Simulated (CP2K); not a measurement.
# A workflow on C4H7N (butyronitrile)

We compute a single-point energy (singlet C4H7N, RPA@PBE/def2-SVP), then a single-point energy (doublet C4H7N+, RPA@PBE/def2-SVP), then a single-point energy (singlet C4H7N, RPA@PBE/def2-SVP), then the energy (doublet C4H7N+, RPA@PBE/def2-SVP), then a single-point energy (singlet C4H7N, RPA@PBE/def2-SVP), then the energy (doublet C4H7N+, RPA@PBE/def2-SVP) of C4H7N. The setting varied is the quadrature points. 

The calculation is run with CP2K 2026.2.

6 further runs of the same task are left out: 3 that didn't finish, 3 set aside as unsound or not needed.

## Step 1: The structure to begin with

The species is C4H7N (12 atoms), meant as a singlet with charge 0. As SMILES, `CCCC#N`. The coordinates come from a GFN2-xTB relaxation. This is one conformer, not always the lowest.

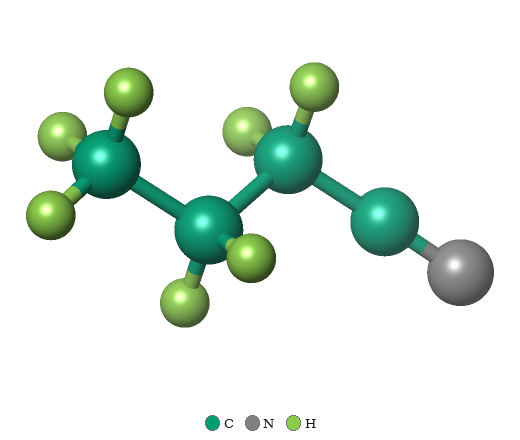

The structure, seen from a chosen angle (carbon teal, nitrogen grey, hydrogen green).

## Step 2: A single-point energy at RPA@PBE/def2-SVP (density fitting, minimax 1, quadrature points 8) (run 1)

The input, calc.inp:

```
&FORCE_EVAL
  METHOD QUICKSTEP
  &DFT
    BASIS_SET_FILE_NAME ./def2_svp.basis
    POTENTIAL_FILE_NAME POTENTIAL
    AUTO_BASIS RI_AUX MEDIUM
    SORT_BASIS EXP
    # Quickstep
    &QS
      METHOD GAPW
      EPS_DEFAULT 1.0E-10
    &END
    &MGRID
      CUTOFF 280
      REL_CUTOFF 50
      NGRIDS 4
    &END
    # cluster boundary conditions
    &POISSON
      PERIODIC NONE
      POISSON_SOLVER MULTIPOLE
    &END
    # SCF settings
    &SCF
      SCF_GUESS ATOMIC
      EPS_SCF 1.0E-06
      MAX_SCF 100
      ADDED_MOS 5
      &DIAGONALIZATION
        ALGORITHM STANDARD
      &END
      &MIXING
        METHOD BROYDEN_MIXING
        ALPHA 0.4
        NBUFFER 8
      &END
    &END
    &XC
      &XC_FUNCTIONAL PBE
      &END
      # correlation from orbitals
      &WF_CORRELATION
        &RI_RPA
          QUADRATURE_POINTS 8
          MINIMAX_QUADRATURE T
          # exact exchange
          &HF
            FRACTION 1
            &SCREENING
              EPS_SCHWARZ 1.0E-09
            &END
            &MEMORY
              MAX_MEMORY 1750
            &END
          &END
        &END
        MEMORY 1500
        &INTEGRALS
          ERI_METHOD OS
        &END
        &LOW_SCALING
        &END
      &END
    &END
    &PRINT
      &MOMENTS
        PERIODIC F
        REFERENCE COM
        MAX_MOMENT 1
      &END
      &MO ON
        ENERGIES T
        OCCUPATION_NUMBERS T
        NDIGITS 6
        &EACH
          QS_SCF 0
        &END
        ADD_LAST NUMERIC
      &END
      &HIRSHFELD OFF
      &END
    &END
  &END
  # atoms, cell and kinds
  &SUBSYS
    &CELL
      ABC 12 10.4 9.7
      PERIODIC NONE
    &END
    &COORD
      C     -1.398300    -0.764780     0.177450
      C      0.036970    -0.529340    -0.274390
      C      0.547020     0.838020     0.199880
      C      1.901600     1.063760    -0.232260
      N      2.975590     1.225860    -0.589060
      H     -1.747560    -1.733990    -0.169450
      H     -2.058770     0.000940    -0.224520
      H     -1.468510    -0.744140     1.263070
      H      0.683990    -1.312840     0.126030
      H      0.093670    -0.575230    -1.364150
      H     -0.082000     1.636730    -0.204670
      H      0.516300     0.895010     1.292060
    &END
    &TOPOLOGY
      &CENTER_COORDINATES
      &END
    &END
    &KIND C
      BASIS_SET def2-SVP
      POTENTIAL ALL
    &END
    &KIND N
      BASIS_SET def2-SVP
      POTENTIAL ALL
    &END
    &KIND H
      BASIS_SET def2-SVP
      POTENTIAL ALL
    &END
  &END
&END
&GLOBAL
  PROJECT_NAME calc
  RUN_TYPE ENERGY
  PRINT_LEVEL MEDIUM
&END
```

Started as:

```sh
$ OMP_NUM_THREADS=2 cp2k.psmp -i calc.inp > calc.out 2>&1
```

The log of the run:

```text
CP2K| version string:                                       CP2K version 2026.2
[...]
 GLOBAL| Method name                                                        CP2K
[...]
 GLOBAL| Run type                                                         ENERGY
[...]
 DFT| Spin restricted Kohn-Sham (RKS) calculation                            RKS
 DFT| Multiplicity                                                             1
[...]
 DFT| Charge                                                                   0
[...]
 FUNCTIONAL| PBE:
 QS| Method:                                                                GAPW
[...]
 QS| Density cutoff [a.u.]:                                                140.0
[...]
 QS| Relative density cutoff [a.u.]:                                        25.0
[...]
                             - Atoms:                                         12
[...]
                             - Spherical basis functions:                    105
[...]
 Number of electrons:                                                         38
[...]
     1 NoMix/Diag. 0.40E+00    0.5     0.66451339      -211.6842815424 -2.12E+02
[...]
    20 Broy./Diag. 0.40E+00    0.9     0.00000054      -210.9358108280  1.28E-05
  *** SCF run converged in    20 steps ***
[...]
  Overlap energy of the core charge distribution:               0.00004276871947
  Self energy of the core charge distribution:               -174.12388093147518
  Core Hamiltonian energy:                                    -32.99137036812496
  Hartree energy:                                              68.05626209559006
  Exchange-correlation energy:                                -13.15706451737578
[...]
  Dipole moment [Debye]
    X= -0.3645624E+01 Y= -0.8898872E+00 Z=  0.1030817E+01  Total=      3.8916656
[...]
 ENERGY| Total FORCE_EVAL ( QS ) energy [hartree]           -210.949605582539021
[...]
```

Run time: 28 s. Hardware: 2 threads of Intel Xeon 6975P-C (Granite Rapids), shared host; peak memory 1.5 GiB.

## Step 3: The doublet cation: the energy at RPA@PBE/def2-SVP (density fitting, minimax 1, quadrature points 8) (run 2)

The input, qs.inp:

```
&FORCE_EVAL
   METHOD Quickstep
   &DFT
      BASIS_SET_FILE_NAME ./def2_svp.basis
      POTENTIAL_FILE_NAME POTENTIAL
      AUTO_BASIS RI_AUX MEDIUM
      SORT_BASIS EXP
      CHARGE 1
      MULTIPLICITY 2
      UNRESTRICTED_KOHN_SHAM T
      &QS
         METHOD GAPW
         EPS_DEFAULT 1.0E-10
      &END QS
      ! plane-wave cutoff in Ry
      &MGRID
         CUTOFF 280
         REL_CUTOFF 50
         NGRIDS 4
      &END MGRID
      ! no periodic images
      &POISSON
         PERIODIC NONE
         POISSON_SOLVER MULTIPOLE
      &END POISSON
      &SCF
         SCF_GUESS ATOMIC
         EPS_SCF 1.0E-06
         MAX_SCF 30
         &OT ON
            MINIMIZER DIIS
            PRECONDITIONER FULL_ALL
         &END OT
         &OUTER_SCF
            EPS_SCF 1.0E-06
            MAX_SCF 5
         &END OUTER_SCF
      &END SCF
      &XC
         &XC_FUNCTIONAL PBE
         &END XC_FUNCTIONAL
         ! correlation from orbitals
         &WF_CORRELATION
            &RI_RPA
               QUADRATURE_POINTS 8
               MINIMAX_QUADRATURE T
               ! exact exchange
               &HF
                  FRACTION 1
                  &SCREENING
                     EPS_SCHWARZ 1.0E-09
                     SCREEN_ON_INITIAL_P F
                  &END SCREENING
                  &INTERACTION_POTENTIAL
                     POTENTIAL_TYPE COULOMB
                  &END INTERACTION_POTENTIAL
                  &MEMORY
                     MAX_MEMORY 1750
                  &END MEMORY
               &END HF
            &END RI_RPA
            MEMORY 1500
            &INTEGRALS
               ERI_METHOD OS
            &END INTEGRALS
            &LOW_SCALING
            &END LOW_SCALING
         &END WF_CORRELATION
      &END XC
      ! extra output
      &PRINT
         &MOMENTS
            PERIODIC F
            REFERENCE COM
            MAX_MOMENT 1
         &END MOMENTS
         &MO_CUBES
            NLUMO 3
            NHOMO -1
            WRITE_CUBE F
         &END MO_CUBES
         &HIRSHFELD OFF
         &END HIRSHFELD
      &END PRINT
   &END DFT
   &SUBSYS
      ! vacuum box
      &CELL
         ABC [angstrom] 12 10.4 9.7
         PERIODIC NONE
      &END CELL
      &COORD
         C     -1.398300    -0.764780     0.177450
         C      0.036970    -0.529340    -0.274390
         C      0.547020     0.838020     0.199880
         C      1.901600     1.063760    -0.232260
         N      2.975590     1.225860    -0.589060
         H     -1.747560    -1.733990    -0.169450
         H     -2.058770     0.000940    -0.224520
         H     -1.468510    -0.744140     1.263070
         H      0.683990    -1.312840     0.126030
         H      0.093670    -0.575230    -1.364150
         H     -0.082000     1.636730    -0.204670
         H      0.516300     0.895010     1.292060
      &END COORD
      &TOPOLOGY
         &CENTER_COORDINATES
         &END CENTER_COORDINATES
      &END TOPOLOGY
      &KIND C
         BASIS_SET def2-SVP
         POTENTIAL ALL
      &END KIND
      &KIND N
         BASIS_SET def2-SVP
         POTENTIAL ALL
      &END KIND
      &KIND H
         BASIS_SET def2-SVP
         POTENTIAL ALL
      &END KIND
   &END SUBSYS
&END FORCE_EVAL
&GLOBAL
   PROJECT_NAME qs
   RUN_TYPE ENERGY
   PRINT_LEVEL MEDIUM
&END GLOBAL
```

Started as:

```sh
$ OMP_NUM_THREADS=2 cp2k.psmp -i qs.inp > qs.out 2>&1
```

The log of the run:

```text
CP2K| version string:                                       CP2K version 2026.2
 CP2K| Input file name                                                    qs.inp

[... 324 lines left out ...]
  Decoupling Energy:                                               0.0907956546
[... 131 lines left out ...]
  Decoupling Energy:                                               0.0819372836
[... 155 lines left out ...]
  Decoupling Energy:                                               0.0831798228
[... 131 lines left out ...]
  Decoupling Energy:                                               0.0848236652
[... 139 lines left out ...]
  outer SCF loop FAILED to converge after    6 iterations or  180 steps
[... 5 lines left out ...]
 *  \___/     SCF run NOT converged. To continue the calculation regardless,   *
 *    |             please set the keyword IGNORE_CONVERGENCE_FAILURE.         *
[... 5 lines left out ...]
 ===== Routine Calling Stack =====

            3 scf_env_do_scf
            2 qs_energies
            1 CP2K
--------------------------------------------------------------------------
```

Wall time 2.7 min (2 threads of Intel Xeon 6975P-C (Granite Rapids), shared host); peak memory 0.89 GiB.

No converged result was reached.

Runs 3 to 5 aren't shown in full; the table further down has their settings and results.

## Step 4: The doublet cation: the energy at RPA@PBE/def2-SVP (density fitting, minimax 1, quadrature points 16) (run 6)

The input, run.inp:

```
&GLOBAL
   PROJECT_NAME run
   RUN_TYPE ENERGY
   PRINT_LEVEL MEDIUM
&END GLOBAL

&FORCE_EVAL
   METHOD Quickstep
   &DFT
      BASIS_SET_FILE_NAME ./def2_svp.basis
      POTENTIAL_FILE_NAME POTENTIAL
      AUTO_BASIS RI_AUX MEDIUM
      SORT_BASIS EXP
      CHARGE 1
      MULTIPLICITY 2
      UKS T
      &QS
         METHOD GAPW
         EPS_DEFAULT 1.0E-10
      &END QS
      &MGRID
         CUTOFF 280
         REL_CUTOFF 50
         NGRIDS 4
      &END MGRID
      ! cluster boundary conditions
      &POISSON
         PERIODIC NONE
         POISSON_SOLVER MULTIPOLE
      &END POISSON
      &SCF
         SCF_GUESS ATOMIC
         EPS_SCF 1.0E-06
         MAX_SCF 30
         &OT ON
            MINIMIZER DIIS
            PRECONDITIONER FULL_ALL
         &END OT
         &OUTER_SCF
            EPS_SCF 1.0E-06
            MAX_SCF 5
         &END OUTER_SCF
      &END SCF
      ! exchange and correlation
      &XC
         &XC_FUNCTIONAL PBE
         &END XC_FUNCTIONAL
         ! correlation from orbitals
         &WF_CORRELATION
            &RI_RPA
               QUADRATURE_POINTS 16
               MINIMAX_QUADRATURE T
               ! exact exchange
               &HF
                  FRACTION 1
                  &SCREENING
                     EPS_SCHWARZ 1.0E-09
                     SCREEN_ON_INITIAL_P F
                  &END SCREENING
                  &INTERACTION_POTENTIAL
                     POTENTIAL_TYPE COULOMB
                  &END INTERACTION_POTENTIAL
                  &MEMORY
                     MAX_MEMORY 1750
                  &END MEMORY
               &END HF
            &END RI_RPA
            MEMORY 1500
            &INTEGRALS
               ERI_METHOD OS
            &END INTEGRALS
            &LOW_SCALING
            &END LOW_SCALING
         &END WF_CORRELATION
      &END XC
      ! extra output
      &PRINT
         &MOMENTS
            PERIODIC F
            REFERENCE COM
            MAX_MOMENT 1
         &END MOMENTS
         &MO_CUBES
            NLUMO 3
            NHOMO -1
            WRITE_CUBE F
         &END MO_CUBES
         &HIRSHFELD OFF
         &END HIRSHFELD
      &END PRINT
   &END DFT
   ! atoms, cell and kinds
   &SUBSYS
      ! vacuum box
      &CELL
         ABC [angstrom] 12 10.4 9.7
         PERIODIC NONE
      &END CELL
      &COORD
         C     -1.398300    -0.764780     0.177450
         C      0.036970    -0.529340    -0.274390
         C      0.547020     0.838020     0.199880
         C      1.901600     1.063760    -0.232260
         N      2.975590     1.225860    -0.589060
         H     -1.747560    -1.733990    -0.169450
         H     -2.058770     0.000940    -0.224520
         H     -1.468510    -0.744140     1.263070
         H      0.683990    -1.312840     0.126030
         H      0.093670    -0.575230    -1.364150
         H     -0.082000     1.636730    -0.204670
         H      0.516300     0.895010     1.292060
      &END COORD
      &TOPOLOGY
         &CENTER_COORDINATES
         &END CENTER_COORDINATES
      &END TOPOLOGY
      &KIND C
         BASIS_SET def2-SVP
         POTENTIAL ALL
      &END KIND
      &KIND N
         BASIS_SET def2-SVP
         POTENTIAL ALL
      &END KIND
      &KIND H
         BASIS_SET def2-SVP
         POTENTIAL ALL
      &END KIND
   &END SUBSYS
&END FORCE_EVAL
```

Started as:

```sh
$ OMP_NUM_THREADS=2 cp2k.psmp -i run.inp -o run.out
```

The log of the run:

```text
CP2K| version string:                                       CP2K version 2026.2
 CP2K| Input file name                                                   run.inp

[... 324 lines left out ...]
  Decoupling Energy:                                               0.0907956546
[... 131 lines left out ...]
  Decoupling Energy:                                               0.0819372836
[... 155 lines left out ...]
  Decoupling Energy:                                               0.0831837228
[... 131 lines left out ...]
  Decoupling Energy:                                               0.0407204939
[... 139 lines left out ...]
  outer SCF loop FAILED to converge after    6 iterations or  180 steps
[... 5 lines left out ...]
 *  \___/     SCF run NOT converged. To continue the calculation regardless,   *
 *    |             please set the keyword IGNORE_CONVERGENCE_FAILURE.         *
[... 5 lines left out ...]
 ===== Routine Calling Stack =====

            3 scf_env_do_scf
            2 qs_energies
            1 CP2K
```

Wall time 3 min (2 threads of Intel Xeon 6975P-C (Granite Rapids), shared host); peak memory 0.88 GiB.

No converged result was reached.

## Step 5: Overview of the runs

| run | level | quadrature points | iteration cap | partner | energy (Eh) | wall time |
| --- | --- | --- | --- | --- | --- | --- |
| 1 | RPA@PBE/def2-SVP (density fitting, minimax 1, quadrature points 8) | 8 | 100 | base | -210.949606 | 28 s |
| 2 | RPA@PBE/def2-SVP (density fitting, minimax 1, quadrature points 8) | 8 | 30 | cation | not converged | 2.7 min |
| 3 | RPA@PBE/def2-SVP (density fitting, minimax 1, quadrature points 12) | 12 | 100 | base | -210.949605 | 32 s |
| 4 | RPA@PBE/def2-SVP (density fitting, minimax 1, quadrature points 12) | 12 | 30 | cation | not converged | 2.5 min |
| 5 | RPA@PBE/def2-SVP (density fitting, minimax 1, quadrature points 16) | 16 | 100 | base | -210.949605 | 35 s |
| 6 | RPA@PBE/def2-SVP (density fitting, minimax 1, quadrature points 16) | 16 | 30 | cation | not converged | 3 min |

## Step 6: Results

| quantity | value |
| --- | --- |
| run 5, RPA@PBE/def2-SVP: total energy | -210.94961 Eh |
| run 5, RPA@PBE/def2-SVP: dipole moment (of the density that the program reports) | 3.89 D |
| run 5, RPA@PBE/def2-SVP: HOMO energy (PBE Kohn–Sham orbitals) | -7.74 eV |
| run 5, RPA@PBE/def2-SVP: LUMO energy (PBE Kohn–Sham orbitals) | 0.06 eV |
| run 5, RPA@PBE/def2-SVP: HOMO–LUMO gap (PBE Kohn–Sham orbitals) | 7.81 eV |
| run 5, RPA@PBE/def2-SVP: RPA correlation energy | -1144.2 mEh |

The total energy agrees within 0.001 eV over the runs. All runs together took 9.9 min, the longest 3 min. 3 of the 6 runs did not end normally.
